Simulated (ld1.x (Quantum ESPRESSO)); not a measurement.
**A TM potential for Yb: one input and its neighbour**

Two related inputs are run: the one described here, and one that differs from it in little. What comes out is then tested.

The numbers are computed with ld1.x (Quantum ESPRESSO) 7.5 (PBE, scalar-relativistic, spin-unpolarised reference atom).

3 further runs of the same task are left out: 3 that didn't finish.

### Step 1. The design

The settings as typed:

* element: ytterbium (Yb, Z = 70)
* type: norm-conserving Troullier–Martins (Kleinman–Bylander form)
* frozen core: [Kr] 4d10
* valence charge: 24
* reference configuration: 4f14 5s2 5p6 5d0 6s2 6p0
* partial waves: 5s (bound): rc 1.40 bohr; 5p (bound): rc 2.15 bohr; 5d (bound, empty): rc 2.75 bohr; 4f (bound): rc 0.92 bohr
* occupied shells without a wave: 6s
* local potential: the f channel
* core correction: Bessel-smoothed model core inside 0.40 bohr

The nodes and maxima of the atom's own shells, from an earlier all-electron run, set the scale for the radii.

All-electron outer shells of the reference configuration (PBE, scalar-relativistic, ld1.x):

```
shell  level (eV)  outermost node (bohr)  outermost maximum (bohr)
   4p     -338.25                   0.26                      0.48
   4d     -177.93                   0.24                      0.49
   5s      -54.92                   0.58                      1.07
   5p      -27.42                   0.62                      1.24
   6s       -3.92                   1.47                      3.28
   4f       -3.01                      –                      0.49
   6p       -1.11                   1.81                      4.66
   5d       -0.67                   0.70                      2.12
```

### Step 2. Running these settings

The input, Yb.in:

```
 &input
   title='Yb', zed=70., rel=1, dft='PBE', iswitch=3,
   config='[Xe] 4f14 5d0 6s2 6p0',
   nld=4, rlderiv=3.00, eminld=-6.0, emaxld=5.0, deld=0.02
 /
 &inputp
   pseudotype=2, tm=.true., lloc=3,
   nlcc=.true., new_core_ps=.true., rcore=0.40,
   file_pseudopw='Yb.UPF', file_wfcaegen='ae.wfc', file_wfcncgen='nc.wfc', file_beta='beta', file_chi='chi'
 /
4
5S  1  0   2.00   0.00  1.40  1.40  0.0
5P  2  1   6.00   0.00  2.15  2.15  0.0
5D  3  2   0.00   0.00  2.75  2.75  0.0
4F  4  3  14.00   0.00  0.92  0.92  0.0
 &test
   configts(1)='4f14 5s2 5p6 5d0 6s2 6p0'
 /
```

Command:

```console
$ ld1.x < Yb.in > Yb.out
```

What the program wrote to Yb.out (without the banner and most projector matrices):

```text
[... the first 44 lines are left out ...]
     s(3S/3S) =  1.000000  <r> =   0.2167  <r2> =    0.0537  r(max) =   0.1997
     s(3P/3P) =  1.000000  <r> =   0.2162  <r2> =    0.0542  r(max) =   0.1972
     s(4S/4S) =  1.000000  <r> =   0.4879  <r2> =    0.2688  r(max) =   0.4557
     s(4P/4P) =  1.000000  <r> =   0.5182  <r2> =    0.3057  r(max) =   0.4790
     s(3D/3D) =  1.000000  <r> =   0.1961  <r2> =    0.0451  r(max) =   0.1595
     s(5S/5S) =  1.000000  <r> =   1.2082  <r2> =    1.6466  r(max) =   1.0661
     s(5P/5P) =  1.000000  <r> =   1.4508  <r2> =    2.4071  r(max) =   1.2386
     s(4D/4D) =  1.000000  <r> =   0.5600  <r2> =    0.3644  r(max) =   0.4912
     s(4F/4F) =  1.000001  <r> =   0.7913  <r2> =    0.8865  r(max) =   0.4851
     s(5D/5D) =  1.000000  <r> =   3.9147  <r2> =   20.6167  r(max) =   2.1202
     s(6S/6S) =  1.000000  <r> =   3.9257  <r2> =   17.6385  r(max) =   3.2838
     s(6P/6P) =  1.000000  <r> =   5.8547  <r2> =   39.8916  r(max) =   4.6600

     ------------------------ End of All-electron run ------------------------

     --------------------- Generating NC pseudopotential ---------------------

      Generating local pot.: lloc=3, matching radius rcloc =   0.9200

      Computing core charge for nlcc:

       r > 0.40 : true rho core
      Core charge pseudized with two Bessel functions
      Integrated core pseudo-charge :  24.20

      Wfc   5S  rcut= 1.386  Using Troullier-Martins method

      Wfc   5P  rcut= 2.174  Using Troullier-Martins method

      Wfc   5D  rcut= 2.722  Using Troullier-Martins method

       Warning: n=2, l=0 expected 1 nodes, found 3
       Setting wfc to zero for this iteration
       (This warning will only be printed once per wavefunction)

     ------------------- End of pseudopotential generation -------------------

     [... the all-electron block is printed once more ...]


     Computing logarithmic derivative in   2.99000

       Warning: n=1, l=0 expected 0 nodes, found 2
       Setting wfc to zero for this iteration
       (This warning will only be printed once per wavefunction)

       Warning: n=2, l=1 expected 0 nodes, found 1
       Setting wfc to zero for this iteration
       (This warning will only be printed once per wavefunction)

       Warning: n=4, l=3 expected 0 nodes, found 1
       Setting wfc to zero for this iteration
       (This warning will only be printed once per wavefunction)

 %%%%%%%%%%%%%%%%%%%%%%%%%%%%%%%%%%%%%%%%%%%%%%%%%%%%%%%%%%%%%%%%%%%%%%%%%%%%%%
     Error in routine run_pseudo (1):
     Errors in PS-KS equation
 %%%%%%%%%%%%%%%%%%%%%%%%%%%%%%%%%%%%%%%%%%%%%%%%%%%%%%%%%%%%%%%%%%%%%%%%%%%%%%

     stopping ...
```

Run time: 1.6 s. Hardware: 1 thread, shared host.

### Step 3. Diagnosis

No potential comes out: the run stopped with "run_pseudo: Errors in PS-KS equation". The reason: the pseudo-atom solver did not find the valence states with the expected number of nodes (a ghost state is one common cause; it was not tested here).

The neighbouring input differs in this: waves 4f (bound): rc 0.64 bohr.

### Step 4. The second input

Yb.in: that of step 2 with these lines changed.

```diff
@@ -14,3 +14,3 @@
 5D  3  2   0.00   0.00  2.75  2.75  0.0
-4F  4  3  14.00   0.00  0.92  0.92  0.0
+4F  4  3  14.00   0.00  0.64  0.64  0.0
  &test
```

Command:

```console
$ ld1.x < Yb.in > Yb.out
```

Output in Yb.out (without the banner and most projector matrices):

```text
     Program LD1 v.7.5
     --------------------------- All-electron run ----------------------------

     Yb
     scalar relativistic calculation

     atomic number is 70.00
     dft =PBE   lsd =0 sic =0 latt =0  beta=0.20 tr2=1.0E-14
     Exchange-correlation= PBE
                           (   1   4   3   4   0   0   0)
     mesh =1269 r(mesh) =  99.63413 a.u. xmin = -7.00 dx = 0.01250
     1 Ry =  13.60569312 eV, c = 137.03599908

     n l     nl                  e(Ry)          e(Ha)          e(eV)
     1 0     1S 1( 2.00)     -4501.4844     -2250.7422    -61245.8154
     2 0     2S 1( 2.00)      -762.6556      -381.3278    -10376.4579
     2 1     2P 1( 6.00)      -672.0889      -336.0445     -9144.2359
     3 0     3S 1( 2.00)      -171.9014       -85.9507     -2338.8370
     3 1     3P 1( 6.00)      -144.6057       -72.3028     -1967.4603
     4 0     4S 1( 2.00)       -33.8182       -16.9091      -460.1197
     4 1     4P 1( 6.00)       -24.8609       -12.4305      -338.2503
     3 2     3D 1(10.00)      -111.3992       -55.6996     -1515.6638
     5 0     5S 1( 2.00)        -4.0368        -2.0184       -54.9231
     5 1     5P 1( 6.00)        -2.0154        -1.0077       -27.4211
     4 2     4D 1(10.00)       -13.0777        -6.5388      -177.9311
     4 3     4F 1(14.00)        -0.2214        -0.1107        -3.0118
     5 2     5D 1( 0.00)        -0.0489        -0.0245        -0.6658
     6 0     6S 1( 2.00)        -0.2880        -0.1440        -3.9184
     6 1     6P 1( 0.00)        -0.0813        -0.0406        -1.1057

     final scf error:  2.3E-15 reached in  38 iterations

     Etot =  -28119.618122 Ry,  -14059.809061 Ha, -382586.894903 eV

     Ekin =   30648.268580 Ry,   15324.134290 Ha,  416990.937056 eV
     Encl =  -69224.606105 Ry,  -34612.303052 Ha, -941848.747218 eV
     Eh   =   11042.278697 Ry,    5521.139348 Ha,  150237.855324 eV
     Exc  =    -585.559294 Ry,    -292.779647 Ha,   -7966.940066 eV

     normalization and overlap integrals

     s(1S/1S) =  1.000000  <r> =   0.0197  <r2> =    0.0005  r(max) =   0.0123
     s(2S/2S) =  1.000000  <r> =   0.0833  <r2> =    0.0082  r(max) =   0.0708
     s(2P/2P) =  1.000000  <r> =   0.0741  <r2> =    0.0067  r(max) =   0.0572
     s(3S/3S) =  1.000000  <r> =   0.2167  <r2> =    0.0537  r(max) =   0.1997
     s(3P/3P) =  1.000000  <r> =   0.2162  <r2> =    0.0542  r(max) =   0.1972
     s(4S/4S) =  1.000000  <r> =   0.4879  <r2> =    0.2688  r(max) =   0.4557
     s(4P/4P) =  1.000000  <r> =   0.5182  <r2> =    0.3057  r(max) =   0.4790
     s(3D/3D) =  1.000000  <r> =   0.1961  <r2> =    0.0451  r(max) =   0.1595
     s(5S/5S) =  1.000000  <r> =   1.2082  <r2> =    1.6466  r(max) =   1.0661
     s(5P/5P) =  1.000000  <r> =   1.4508  <r2> =    2.4071  r(max) =   1.2386
     s(4D/4D) =  1.000000  <r> =   0.5600  <r2> =    0.3644  r(max) =   0.4912
     s(4F/4F) =  1.000001  <r> =   0.7913  <r2> =    0.8865  r(max) =   0.4851
     s(5D/5D) =  1.000000  <r> =   3.9147  <r2> =   20.6167  r(max) =   2.1202
     s(6S/6S) =  1.000000  <r> =   3.9257  <r2> =   17.6385  r(max) =   3.2838
     s(6P/6P) =  1.000000  <r> =   5.8547  <r2> =   39.8916  r(max) =   4.6600

     ------------------------ End of All-electron run ------------------------

     --------------------- Generating NC pseudopotential ---------------------

      Generating local pot.: lloc=3, matching radius rcloc =   0.6400

      Computing core charge for nlcc:

       r > 0.40 : true rho core
      Core charge pseudized with two Bessel functions
      Integrated core pseudo-charge :  24.20

      Wfc   5S  rcut= 1.386  Using Troullier-Martins method

      Wfc   5P  rcut= 2.174  Using Troullier-Martins method

      Wfc   5D  rcut= 2.722  Using Troullier-Martins method

     ------------------- End of pseudopotential generation -------------------

     [... the all-electron block is printed once more ...]


     Computing logarithmic derivative in   2.99000

       Warning: n=3, l=1 expected 1 nodes, found 2
       Setting wfc to zero for this iteration
       (This warning will only be printed once per wavefunction)

     Computing logarithmic derivative in   2.99000
     Computing the partial wave expansion
     R is outside the sphere for l=    0 j= 0.00
     R is outside the sphere for l=    1 j= 0.00
     R is outside the sphere for l=    2 j= 0.00
       no projector for channel:   3

     ---------------------- Testing the pseudopotential ----------------------

     Yb
     scalar relativistic calculation

     atomic number is 70.00   valence charge is 24.00
     dft =PBE   lsd =0 sic =0 latt =0  beta=0.20 tr2=1.0E-14
     mesh =1269 r(mesh) =  99.63413 xmin = -7.00 dx = 0.01250

     n l     nl             e AE (Ry)        e PS (Ry)    De AE-PS (Ry)
     4 3     4F   1(14.00)       -0.22136       -0.22021       -0.00115
     1 0     5S   1( 2.00)       -4.03678       -4.03681        0.00003
     2 1     5P   1( 6.00)       -2.01541       -2.01541        0.00000
     3 2     5D   1( 0.00)       -0.04894       -0.04894       -0.00000
     2 0     6S   1( 2.00)       -0.28800       -0.28977        0.00177
     3 1     6P   1( 0.00)       -0.08127       -0.08127        0.00000

     eps = 4.3E-15  iter = 18

     Etot =  -28119.618122 Ry,  -14059.809061 Ha, -382586.894903 eV
     Etotps =  -578.608027 Ry,    -289.304013 Ha,   -7872.363253 eV

     Ekin =     708.174994 Ry,     354.087497 Ha,    9635.211648 eV
     Encl =   -1649.402780 Ry,    -824.701390 Ha,  -22441.268054 eV
     Ehrt =     478.370734 Ry,     239.185367 Ha,    6508.565409 eV
     Ecxc =    -150.521357 Ry,     -75.260678 Ha,   -2047.947386 eV
     (Ecc =     -83.655831 Ry,     -41.827915 Ha,   -1138.195562 eV)
     Epseu=      34.770381 Ry,      17.385190 Ha,     473.075129 eV

     ---------------------- End of pseudopotential test ----------------------
```

Wall time 3.5 s (1 thread, shared host). This counts the later configuration tests of the new file too.

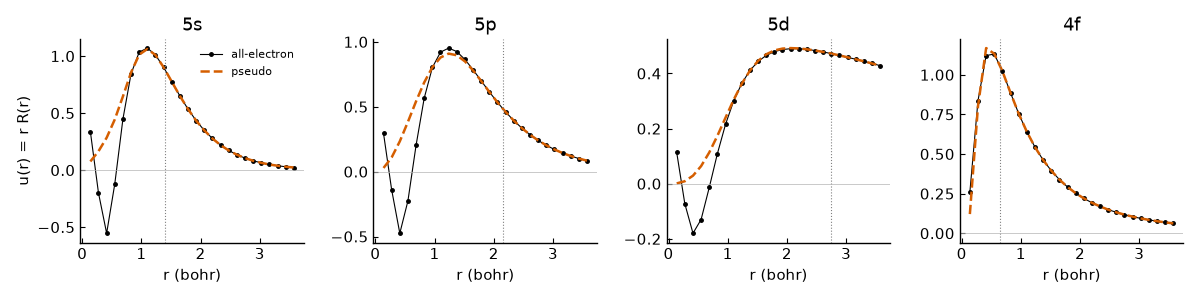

Bound waves of the atom and their pseudo partners (5s, 5p, 5d, 4f), with the matching radii dotted. The curves join 26 sampled radii, too few to resolve the innermost nodes.

(Part 1 of 2 ends here.)
